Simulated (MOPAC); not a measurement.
# TaN2H4ClO (SMILES [NH2][Ta]([NH2])(=[O])[Cl]): PM7, part 2 of 2

MOPAC 23.2.5. Earlier steps stand in the parts before.

### 3 The doublet cation: a geometry optimisation at PM7

Input file calc.mop:

```
PM7 CHARGE=1 CYCLES=300 DISP GNORM=0.05 UHF AUX(PRECISION=6) T=10M THREADS=1
ClH4N2OTa

N -1.084348 1 1.268326 1 -0.154193 1
Ta 0.488412 1 0.198852 1 -0.231007 1
N 0.382030 1 -1.584795 1 0.425341 1
O 1.017718 1 0.143998 1 -1.841272 1
Cl 2.232038 1 1.343616 1 0.980339 1
H -1.845218 1 1.212328 1 0.544858 1
H -1.428604 1 1.841521 1 -0.952256 1
H 0.751291 1 -2.411358 1 -0.088464 1
H -0.223391 1 -1.932906 1 1.189010 1
```

Run with:

```
$ mopac calc.mop
```

calc.out:

```text
MOPAC v23.2.5
PM7 CALCULATION RESULTS

 *  PM7        - The PM7 Hamiltonian to be used
 *  UHF        - UNRESTRICTED HARTREE-FOCK CALCULATION
 *
 *
 *
 *                 CHARGE ON SYSTEM = +1
 *
 *
 *
 *  THREADS=1  - MULTI-THREADING NOT USED
 *  CYCLES=    - DO A MAXIMUM OF 300 STEPS
 *  GNORM      - EXIT WHEN GRADIENT NORM DROPS BELOW 0.050
 *  AUX        - OUTPUT AUXILIARY INFORMATION
 *  DISP       - PRINT DISPERSION AND HYDROGEN BOND ENERGIES
PM7 CHARGE=1 CYCLES=300 DISP GNORM=0.05 UHF AUX(PRECISION=6) T=10M THREADS=1
 ClH4N2OTa

   ATOM   CHEMICAL          X               Y               Z
  NUMBER   SYMBOL      (ANGSTROMS)     (ANGSTROMS)     (ANGSTROMS)

     1       N         -1.08434800  *   1.26832600  *  -0.15419300  *
     2      Ta          0.48841200  *   0.19885200  *  -0.23100700  *
     3       N          0.38203000  *  -1.58479500  *   0.42534100  *
     4       O          1.01771800  *   0.14399800  *  -1.84127200  *
     5      Cl          2.23203800  *   1.34361600  *   0.98033900  *
     6       H         -1.84521800  *   1.21232800  *   0.54485800  *
     7       H         -1.42860400  *   1.84152100  *  -0.95225600  *
     8       H          0.75129100  *  -2.41135800  *  -0.08846400  *
     9       H         -0.22339100  *  -1.93290600  *   1.18901000  *

          CARTESIAN COORDINATES

    NO.       ATOM           X           Y           Z

     1         N         -1.0843      1.2683     -0.1542
     2        Ta          0.4884      0.1989     -0.2310
     3         N          0.3820     -1.5848      0.4253
     4         O          1.0177      0.1440     -1.8413
     5        Cl          2.2320      1.3436      0.9803
     6         H         -1.8452      1.2123      0.5449
     7         H         -1.4286      1.8415     -0.9523
     8         H          0.7513     -2.4114     -0.0885
     9         H         -0.2234     -1.9329      1.1890

           Empirical Formula: H4 N2 O Ta Cl  =     9 atoms

      MOLECULAR POINT GROUP   :   Cs

          UHF CALCULATION, NO. OF ALPHA ELECTRONS =   16
                           NO. OF BETA  ELECTRONS =   15

          Geometry optimization using EF

 ALL CONVERGERS ARE NOW FORCED ON
 SHIFT=10, PULAY ON, CAMP-KING ON
 AND ITERATION COUNTER RESET

          DIAGONAL MATRIX USED AS START HESSIAN

 CYCLE:     1 TIME:   0.984 TIME LEFT:  9.98M  GRAD.:    49.919 HEAT:  14.31922
 CYCLE:     2 TIME:   0.008 TIME LEFT:  9.98M  GRAD.:    54.890 HEAT:  13.30618

 ALL CONVERGERS ARE NOW FORCED ON
 SHIFT=10, PULAY ON, CAMP-KING ON
 AND ITERATION COUNTER RESET

 CYCLE:     3 TIME:   0.879 TIME LEFT:  9.97M  GRAD.:    62.496 HEAT:  12.77348
 CYCLE:     4 TIME:   0.004 TIME LEFT:  9.97M  GRAD.:    26.733 HEAT:  10.84716
 CYCLE:     5 TIME:   0.008 TIME LEFT:  9.97M  GRAD.:    27.042 HEAT:  9.685413

 ALL CONVERGERS ARE NOW FORCED ON
 SHIFT=10, PULAY ON, CAMP-KING ON
 AND ITERATION COUNTER RESET

 CYCLE:     6 TIME:   0.812 TIME LEFT:  9.96M  GRAD.:    51.028 HEAT:  8.285181
 CYCLE:     7 TIME:   0.008 TIME LEFT:  9.95M  GRAD.:    31.638 HEAT:  6.800020
 CYCLE:     8 TIME:   0.004 TIME LEFT:  9.95M  GRAD.:    24.025 HEAT:  6.381492
 CYCLE:     9 TIME:   0.004 TIME LEFT:  9.95M  GRAD.:    27.362 HEAT:  6.164809

 ALL CONVERGERS ARE NOW FORCED ON
 SHIFT=10, PULAY ON, CAMP-KING ON
 AND ITERATION COUNTER RESET

 CYCLE:    10 TIME:   0.824 TIME LEFT:  9.94M  GRAD.:    16.324 HEAT:  5.754573
 CYCLE:    11 TIME:   0.008 TIME LEFT:  9.94M  GRAD.:    14.628 HEAT:  5.165017
 CYCLE:    12 TIME:   0.008 TIME LEFT:  9.94M  GRAD.:    21.483 HEAT:  4.594303

 ALL CONVERGERS ARE NOW FORCED ON
 SHIFT=10, PULAY ON, CAMP-KING ON
 AND ITERATION COUNTER RESET

 CYCLE:    13 TIME:   0.895 TIME LEFT:  9.93M  GRAD.:    15.742 HEAT:  4.129260
 CYCLE:    14 TIME:   0.008 TIME LEFT:  9.93M  GRAD.:     9.693 HEAT:  3.907312
 CYCLE:    15 TIME:   0.004 TIME LEFT:  9.93M  GRAD.:     9.484 HEAT:  3.682663
 CYCLE:    16 TIME:   0.004 TIME LEFT:  9.93M  GRAD.:     8.160 HEAT:  3.514889
 CYCLE:    17 TIME:   0.004 TIME LEFT:  9.93M  GRAD.:     4.413 HEAT:  3.458936
 CYCLE:    18 TIME:   0.004 TIME LEFT:  9.93M  GRAD.:     3.275 HEAT:  3.426989
 CYCLE:    19 TIME:   0.004 TIME LEFT:  9.93M  GRAD.:     4.085 HEAT:  3.403952

 ALL CONVERGERS ARE NOW FORCED ON
 SHIFT=10, PULAY ON, CAMP-KING ON
 AND ITERATION COUNTER RESET

 CYCLE:    20 TIME:   0.773 TIME LEFT:  9.91M  GRAD.:     7.315 HEAT:  3.348150
 CYCLE:    21 TIME:   0.004 TIME LEFT:  9.91M  GRAD.:     5.833 HEAT:  3.311823
 CYCLE:    22 TIME:   0.004 TIME LEFT:  9.91M  GRAD.:     7.193 HEAT:  3.257204
 CYCLE:    23 TIME:   0.004 TIME LEFT:  9.91M  GRAD.:     4.739 HEAT:  3.229398
 CYCLE:    24 TIME:   0.008 TIME LEFT:  9.91M  GRAD.:     3.011 HEAT:  3.203675

 ALL CONVERGERS ARE NOW FORCED ON
 SHIFT=10, PULAY ON, CAMP-KING ON
 AND ITERATION COUNTER RESET

 CYCLE:    25 TIME:   0.773 TIME LEFT:  9.90M  GRAD.:     1.859 HEAT:  3.192462
 CYCLE:    26 TIME:   0.004 TIME LEFT:  9.90M  GRAD.:     1.928 HEAT:  3.187726
 CYCLE:    27 TIME:   0.004 TIME LEFT:  9.90M  GRAD.:     1.520 HEAT:  3.182174

 ALL CONVERGERS ARE NOW FORCED ON
 SHIFT=10, PULAY ON, CAMP-KING ON
 AND ITERATION COUNTER RESET

 CYCLE:    28 TIME:   0.859 TIME LEFT:  9.88M  GRAD.:     3.515 HEAT:  3.152310
 CYCLE:    29 TIME:   0.004 TIME LEFT:  9.88M  GRAD.:     3.018 HEAT:  3.139049
 CYCLE:    30 TIME:   0.004 TIME LEFT:  9.88M  GRAD.:     2.795 HEAT:  3.114994
 CYCLE:    31 TIME:   0.004 TIME LEFT:  9.88M  GRAD.:     2.001 HEAT:  3.102966
 CYCLE:    32 TIME:   0.004 TIME LEFT:  9.88M  GRAD.:     1.608 HEAT:  3.092067
 CYCLE:    33 TIME:   0.008 TIME LEFT:  9.88M  GRAD.:     1.255 HEAT:  3.087266

 ALL CONVERGERS ARE NOW FORCED ON
 SHIFT=10, PULAY ON, CAMP-KING ON
 AND ITERATION COUNTER RESET

 CYCLE:    34 TIME:   0.785 TIME LEFT:  9.87M  GRAD.:     1.067 HEAT:  3.083533

 ALL CONVERGERS ARE NOW FORCED ON
 SHIFT=10, PULAY ON, CAMP-KING ON
 AND ITERATION COUNTER RESET

 CYCLE:    35 TIME:   0.789 TIME LEFT:  9.86M  GRAD.:     3.171 HEAT:  3.079836
 CYCLE:    36 TIME:   0.004 TIME LEFT:  9.86M  GRAD.:     2.090 HEAT:  3.074131
 CYCLE:    37 TIME:   0.004 TIME LEFT:  9.86M  GRAD.:     1.296 HEAT:  3.061167
 CYCLE:    38 TIME:   0.008 TIME LEFT:  9.86M  GRAD.:     1.265 HEAT:  3.052962

 ALL CONVERGERS ARE NOW FORCED ON
 SHIFT=10, PULAY ON, CAMP-KING ON
 AND ITERATION COUNTER RESET

 CYCLE:    39 TIME:   0.789 TIME LEFT:  9.84M  GRAD.:     2.443 HEAT:  3.043262
 CYCLE:    40 TIME:   0.004 TIME LEFT:  9.84M  GRAD.:     1.551 HEAT:  3.035622
 CYCLE:    41 TIME:   0.004 TIME LEFT:  9.84M  GRAD.:     1.112 HEAT:  3.030648
 CYCLE:    42 TIME:   0.004 TIME LEFT:  9.84M  GRAD.:     2.362 HEAT:  3.013283
 CYCLE:    43 TIME:   0.004 TIME LEFT:  9.84M  GRAD.:     1.987 HEAT:  3.001773

 ALL CONVERGERS ARE NOW FORCED ON
 SHIFT=10, PULAY ON, CAMP-KING ON
 AND ITERATION COUNTER RESET

 CYCLE:    44 TIME:   0.781 TIME LEFT:  9.83M  GRAD.:     3.149 HEAT:  2.989235
 CYCLE:    45 TIME:   0.004 TIME LEFT:  9.83M  GRAD.:     3.530 HEAT:  2.984490
 CYCLE:    46 TIME:   0.004 TIME LEFT:  9.83M  GRAD.:     3.362 HEAT:  2.974250
 CYCLE:    47 TIME:   0.004 TIME LEFT:  9.83M  GRAD.:     1.724 HEAT:  2.966310

 ALL CONVERGERS ARE NOW FORCED ON
 SHIFT=10, PULAY ON, CAMP-KING ON
 AND ITERATION COUNTER RESET

 CYCLE:    48 TIME:   0.785 TIME LEFT:  9.82M  GRAD.:     2.711 HEAT:  2.951162
 CYCLE:    49 TIME:   0.004 TIME LEFT:  9.82M  GRAD.:     6.531 HEAT:  2.935234
 CYCLE:    50 TIME:   0.004 TIME LEFT:  9.82M  GRAD.:     8.079 HEAT:  2.933776
 CYCLE:    51 TIME:   0.008 TIME LEFT:  9.82M  GRAD.:     4.240 HEAT:  2.869217
 CYCLE:    52 TIME:   0.008 TIME LEFT:  9.82M  GRAD.:     9.051 HEAT:  2.838063

 ALL CONVERGERS ARE NOW FORCED ON
 SHIFT=10, PULAY ON, CAMP-KING ON
 AND ITERATION COUNTER RESET

 CYCLE:    53 TIME:   0.789 TIME LEFT:  9.80M  GRAD.:     5.293 HEAT:  2.790493
 CYCLE:    54 TIME:   0.004 TIME LEFT:  9.80M  GRAD.:     5.189 HEAT:  2.707800
 CYCLE:    55 TIME:   0.004 TIME LEFT:  9.80M  GRAD.:    11.811 HEAT:  2.603547
 CYCLE:    56 TIME:   0.004 TIME LEFT:  9.80M  GRAD.:     6.917 HEAT:  2.587290

 ALL CONVERGERS ARE NOW FORCED ON
 SHIFT=10, PULAY ON, CAMP-KING ON
 AND ITERATION COUNTER RESET

 CYCLE:    57 TIME:   0.910 TIME LEFT:  9.79M  GRAD.:     7.954 HEAT:  2.491686
 CYCLE:    58 TIME:   0.008 TIME LEFT:  9.79M  GRAD.:    13.047 HEAT:  2.450949
 CYCLE:    59 TIME:   0.008 TIME LEFT:  9.79M  GRAD.:     8.098 HEAT:  2.401601

 ALL CONVERGERS ARE NOW FORCED ON
 SHIFT=10, PULAY ON, CAMP-KING ON
 AND ITERATION COUNTER RESET

 CYCLE:    60 TIME:   0.805 TIME LEFT:  9.78M  GRAD.:     5.440 HEAT:  2.342263
 CYCLE:    61 TIME:   0.004 TIME LEFT:  9.78M  GRAD.:     7.349 HEAT:  2.253100
 CYCLE:    62 TIME:   0.004 TIME LEFT:  9.78M  GRAD.:    10.399 HEAT:  2.169535
 CYCLE:    63 TIME:   0.004 TIME LEFT:  9.78M  GRAD.:     5.909 HEAT:  2.093529
 CYCLE:    64 TIME:   0.004 TIME LEFT:  9.78M  GRAD.:     2.416 HEAT:  2.052646
 CYCLE:    65 TIME:   0.004 TIME LEFT:  9.78M  GRAD.:     5.896 HEAT:  2.047810

 ALL CONVERGERS ARE NOW FORCED ON
 SHIFT=10, PULAY ON, CAMP-KING ON
 AND ITERATION COUNTER RESET

 CYCLE:    66 TIME:   0.785 TIME LEFT:  9.76M  GRAD.:     2.583 HEAT:  2.027314
 CYCLE:    67 TIME:   0.004 TIME LEFT:  9.76M  GRAD.:     1.394 HEAT:  2.020622
 CYCLE:    68 TIME:   0.004 TIME LEFT:  9.76M  GRAD.:     0.822 HEAT:  2.017545
 CYCLE:    69 TIME:   0.004 TIME LEFT:  9.76M  GRAD.:     0.833 HEAT:  2.016006
 CYCLE:    70 TIME:   0.004 TIME LEFT:  9.76M  GRAD.:     0.749 HEAT:  2.014829
 CYCLE:    71 TIME:   0.004 TIME LEFT:  9.76M  GRAD.:     0.911 HEAT:  2.013448
 CYCLE:    72 TIME:   0.004 TIME LEFT:  9.76M  GRAD.:     1.013 HEAT:  2.011090

 ALL CONVERGERS ARE NOW FORCED ON
 SHIFT=10, PULAY ON, CAMP-KING ON
 AND ITERATION COUNTER RESET

 CYCLE:    73 TIME:   0.773 TIME LEFT:  9.75M  GRAD.:     1.295 HEAT:  2.007640
 CYCLE:    74 TIME:   0.004 TIME LEFT:  9.75M  GRAD.:     0.828 HEAT:  2.006793
 CYCLE:    75 TIME:   0.004 TIME LEFT:  9.75M  GRAD.:     0.537 HEAT:  2.006103
 CYCLE:    76 TIME:   0.004 TIME LEFT:  9.75M  GRAD.:     0.842 HEAT:  2.005485
 CYCLE:    77 TIME:   0.004 TIME LEFT:  9.75M  GRAD.:     0.886 HEAT:  2.004562
 CYCLE:    78 TIME:   0.004 TIME LEFT:  9.75M  GRAD.:     0.686 HEAT:  2.003270
 CYCLE:    79 TIME:   0.004 TIME LEFT:  9.75M  GRAD.:     0.529 HEAT:  2.002360
 CYCLE:    80 TIME:   0.004 TIME LEFT:  9.75M  GRAD.:     0.432 HEAT:  2.000733
 CYCLE:    81 TIME:   0.004 TIME LEFT:  9.75M  GRAD.:     0.362 HEAT:  2.000477
 CYCLE:    82 TIME:   0.004 TIME LEFT:  9.75M  GRAD.:     0.319 HEAT:  2.000184
 CYCLE:    83 TIME:   0.004 TIME LEFT:  9.75M  GRAD.:     0.293 HEAT:  2.000147
 CYCLE:    84 TIME:   0.004 TIME LEFT:  9.75M  GRAD.:     0.191 HEAT:  2.000029
 CYCLE:    85 TIME:   0.004 TIME LEFT:  9.75M  GRAD.:     0.080 HEAT:  1.999947
 CYCLE:    86 TIME:   0.004 TIME LEFT:  9.75M  GRAD.:     0.071 HEAT:  2.000013
 CYCLE:    87 TIME:   0.004 TIME LEFT:  9.75M  GRAD.:     0.109 HEAT:  2.000103

 ALL CONVERGERS ARE NOW FORCED ON
 SHIFT=10, PULAY ON, CAMP-KING ON
 AND ITERATION COUNTER RESET

 CYCLE:    88 TIME:   0.777 TIME LEFT:  9.74M  GRAD.:     0.185 HEAT:  1.999740
 CYCLE:    89 TIME:   0.004 TIME LEFT:  9.74M  GRAD.:     0.100 HEAT:  1.999717
 CYCLE:    90 TIME:   0.004 TIME LEFT:  9.74M  GRAD.:     0.065 HEAT:  1.999715
 CYCLE:    91 TIME:   0.004 TIME LEFT:  9.73M  GRAD.:     0.165 HEAT:  1.999743
 CYCLE:    92 TIME:   0.008 TIME LEFT:  9.73M  GRAD.:     0.101 HEAT:  1.999779
 CYCLE:    93 TIME:   0.000 TIME LEFT:  9.73M  GRAD.:     0.037 HEAT:  1.999825

     GRADIENT =  0.03697 IS LESS THAN CUTOFF =  0.05000

 -------------------------------------------------------------------------------
 PM7 CHARGE=1 CYCLES=300 DISP GNORM=0.05 UHF AUX(PRECISION=6) T=10M THREADS=1
 ClH4N2OTa

     GEOMETRY OPTIMISED USING EIGENVECTOR FOLLOWING (EF).
     SCF FIELD WAS ACHIEVED

                              PM7 CALCULATION

          FINAL HEAT OF FORMATION =          1.99986 KCAL/MOL =       8.36742 KJ/MOL

          TOTAL ENERGY            =     -25420.40118 KCAL/MOL = ELECTRONIC ENERGY + CORE-CORE REPULSION
          ENERGY OF ATOMS         =      25423.18436 KCAL/MOL
                              SUM =          2.78318 KCAL/MOL
          DISPERSION ENERGY       =         -0.78332 KCAL/MOL
                              SUM =          1.99986 KCAL/MOL = FINAL HEAT OF FORMATION

          TOTAL ENERGY            =      -1102.33293 EV
          ELECTRONIC ENERGY       =      -3067.79895 EV
          CORE-CORE REPULSION     =       1965.46602 EV
          COSMO AREA              =        135.12 SQUARE ANGSTROMS
          COSMO VOLUME            =        125.54 CUBIC ANGSTROMS

          GRADIENT NORM           =          0.03697          =       0.01232 PER ATOM
          IONIZATION POTENTIAL    =         13.917176 EV
          ALPHA SOMO LUMO (EV)    =        -13.979 -4.371
          BETA  SOMO LUMO (EV)    =        -13.917 -6.743
          NO. OF ALPHA ELECTRONS  =         16
          NO. OF BETA  ELECTRONS  =         15
          MOLECULAR WEIGHT        =        264.4453         POINT GROUP:  C1

          MOLECULAR DIMENSIONS (Angstroms)

            Atom       Atom       Distance
            H     9   Cl     5     5.04204
            H     8    H     7     4.65104
            O     4    H     6     3.17681

          SCF CALCULATIONS        =         96

          WALL-CLOCK TIME         =     15.922 SECONDS
          COMPUTATION TIME        =     15.905 SECONDS

   ATOM   CHEMICAL          X               Y               Z
  NUMBER   SYMBOL      (ANGSTROMS)     (ANGSTROMS)     (ANGSTROMS)

     1       N         -1.03576585  *   1.14252764  *  -0.15633872  *
     2      Ta          0.57285968  *   0.22284685  *  -0.05061726  *
     3       N          0.14020981  *  -1.85332441  *   0.18298183  *
     4       O          0.94915555  *   0.03969829  *  -1.68239145  *
     5      Cl          2.23410868  *   1.68124519  *   0.74954068  *
     6       H         -1.36585194  *   1.76888071  *   0.63371619  *
     7       H         -1.60384727  *   1.39555651  *  -1.00650719  *
     8       H          0.81820192  *  -2.59839873  *   0.40677332  *
     9       H         -0.74467733  *  -2.29483906  *  -0.11055514  *

                             CARTESIAN COORDINATES

   1    N       -1.035765848     1.142527636    -0.156338720
   2   Ta        0.572859682     0.222846854    -0.050617258
   3    N        0.140209807    -1.853324407     0.182981833
   4    O        0.949155547     0.039698288    -1.682391447
   5   Cl        2.234108679     1.681245190     0.749540676
   6    H       -1.365851942     1.768880706     0.633716188
   7    H       -1.603847266     1.395556507    -1.006507192
   8    H        0.818201916    -2.598398731     0.406773317
   9    H       -0.744677334    -2.294839062    -0.110555138

           Empirical Formula: H4 N2 O Ta Cl  =     9 atoms

      MOLECULAR POINT GROUP   :   C1

          ALPHA EIGENVALUES
 -40.94669 -39.45872 -32.39982 -28.12332 -22.95898 -22.38578 -19.99791 -19.55138
 -18.71518 -17.37210 -16.70537 -16.12450 -15.97029 -14.44055 -14.13837 -13.97896
  -4.37073  -2.88005  -2.61250  -2.38630  -1.92473  -1.56797   0.06555   0.54664
   1.22745   1.83807  20.58793  20.68288  20.72391  69.55091  69.55132  71.09961
  71.14455  71.63576

           BETA EIGENVALUES
 -39.68554 -38.53076 -31.44259 -28.12417 -22.42884 -22.32646 -18.85949 -18.78010
 -18.51657 -16.74104 -16.06942 -15.71281 -14.28564 -13.99246 -13.91718  -6.74313
  -4.23162  -2.70246  -2.44860  -1.97916  -1.67334  -1.34600   0.35544   0.89053
   1.28447   1.83677  20.43800  20.52934  20.60335  69.54436  69.54509  71.10028
  71.14122  71.63542

              NET ATOMIC CHARGES AND DIPOLE CONTRIBUTIONS

  ATOM NO.   TYPE          CHARGE      No. of ELECS.   s-Pop       p-Pop       d-Pop
    1          N          -0.551598        5.5516     1.56397     3.98763
    2         Ta           0.944271        4.0557     0.76684     0.02657     3.26232
    3          N          -0.247218        5.2472     1.63034     3.61688
    4          O          -0.176826        6.1768     1.80979     4.36703
    5         Cl          -0.226417        7.2264     1.96680     5.25602     0.00360
    6          H           0.330782        0.6692     0.66922
    7          H           0.333849        0.6662     0.66615
    8          H           0.296971        0.7030     0.70303
    9          H           0.296188        0.7038     0.70381
 DIPOLE           X         Y         Z       TOTAL
 POINT-CHG.    -6.011    -5.215     0.564     7.977
 HYBRID        -0.350    -0.515     0.383     0.731
 SUM           -6.361    -5.729     0.948     8.613

          ATOMIC ORBITAL ELECTRON POPULATIONS

     Atom    s        px        py        pz      x^2-y^2     xz        z^2       yz        xy
    1  N   1.56397   1.37487   1.42196   1.19079
    2 Ta   0.76684   0.00813   0.00755   0.01089   0.66509   0.65276   0.56809   0.71953   0.65685
    3  N   1.63034   1.18936   1.38163   1.04589
    4  O   1.80979   1.54190   1.36871   1.45642
    5 Cl   1.96680   1.71030   1.73420   1.81153   0.00043   0.00068   0.00068   0.00070   0.00110
    6  H   0.66922
    7  H   0.66615
    8  H   0.70303
    9  H   0.70381

                    (SZ)    =    0.500000
                    (S**2)  =    0.767927

          ATOMIC ORBITAL SPIN POPULATIONS

    Atom   Total    s     px     py     pz   x^2-y^2  xz     z^2    yz     xy
         Atomic
    1  N  0.0101 -0.001  0.006  0.005 -0.000
    2 Ta -0.1489 -0.015 -0.000 -0.000 -0.000 -0.019 -0.013 -0.018 -0.072 -0.011
    3  N  1.0129  0.036  0.130  0.042  0.804
    4  O  0.2183  0.007  0.017  0.178  0.016
    5 Cl -0.0052 -0.000  0.005 -0.001 -0.008 -0.000 -0.000 -0.000 -0.000 -0.000
    6  H -0.0019 -0.002
    7  H -0.0029 -0.003
    8  H -0.0411 -0.041
    9  H -0.0414 -0.041

 *                    *
 * JOB ENDED NORMALLY *
 *                    *

 TOTAL JOB TIME:            15.92 SECONDS

 == MOPAC DONE ==
```

Run time: 16 s. Hardware: 1 thread of Intel Xeon Platinum 8375C at 2.90GHz (Ice Lake), shared host.

Step by step:

```tsv
step	energy from the first frame kept (eV)	largest force (eV/Å)
0	0.0000	1.3662
4	-0.2009	0.5567
8	-0.3536	0.6354
12	-0.4419	0.3512
16	-0.4709	0.1167
20	-0.4773	0.1134
24	-0.4825	0.0397
28	-0.4848	0.0866
32	-0.4871	0.0288
36	-0.4882	0.0267
40	-0.4895	0.0240
44	-0.4915	0.0964
48	-0.4937	0.1887
52	-0.4999	0.1433
56	-0.5129	0.2025
60	-0.5232	0.1675
64	-0.5321	0.1220
68	-0.5335	0.0160
72	-0.5339	0.0374
76	-0.5340	0.0214
80	-0.5342	0.0107
84	-0.5342	0.0019
88	-0.5342	0.0029
92	-0.5342	0.0011
```

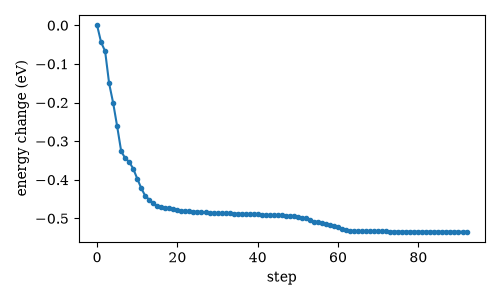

Energy along the run.

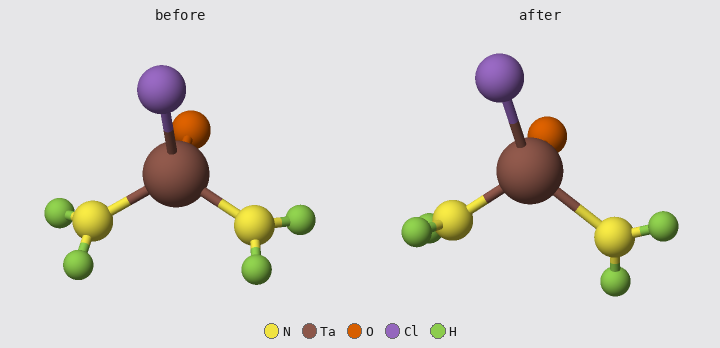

Before and after, at one scale.

After the run. Bond lengths: N1–Ta2 1.856 Å, Ta2–N3 2.134 Å, Ta2–O4 1.685 Å, Ta2–Cl5 2.351 Å, N1–H6 1.061 Å, N1–H7 1.053 Å, N3–H8 1.032 Å, N3–H9 1.032 Å. Some angles: N1–Ta2–N3 108.2°, N1–Ta2–O4 101.1°, N1–Ta2–Cl5 108.9°, N3–Ta2–O4 92.6°, N3–Ta2–Cl5 135.2°, O4–Ta2–Cl5 103.8°, Ta2–N1–H6 121.3°, Ta2–N1–H7 129.2°, Ta2–N3–H8 126.4°, Ta2–N3–H9 124.0°.

### 4 Results

This closing draws on all 2 parts.

Level: PM7.

| quantity | value |
| --- | --- |
| run 1, PM7: total energy at the end | -40.80870 Eh |
| run 1, PM7: dipole moment | 7.12 D |
| run 1, PM7: HOMO energy | -8.96 eV |
| run 1, PM7: LUMO energy | 0.61 eV |
| run 1, PM7: HOMO–LUMO gap | 9.57 eV |
| run 1, PM7: dispersion energy | -3.35 kJ/mol |
| run 1, PM7: heat of formation | -185.5 kcal/mol |
| doublet cation: total energy at the end | -40.50999 Eh |
| doublet cation: HOMO energy (over α and β) | -13.92 eV |
| doublet cation: LUMO energy (over α and β) | -6.74 eV |
| doublet cation: dispersion energy | -3.28 kJ/mol |
| doublet cation: heat of formation | 2.0 kcal/mol |
| doublet cation: ⟨S²⟩ | 0.768 |
| adiabatic ionisation energy (to the doublet cation, no zero-point term) | 8.129 eV |

**Reading.** The adiabatic ionisation energy (to the doublet cation, no zero-point term) is 8.13 eV (187 kcal/mol). The optimisation (run 1, PM7) took 52 steps and changed the energy by -0.257 eV. The optimisation (doublet cation) took 92 steps and changed the energy by -0.534 eV.
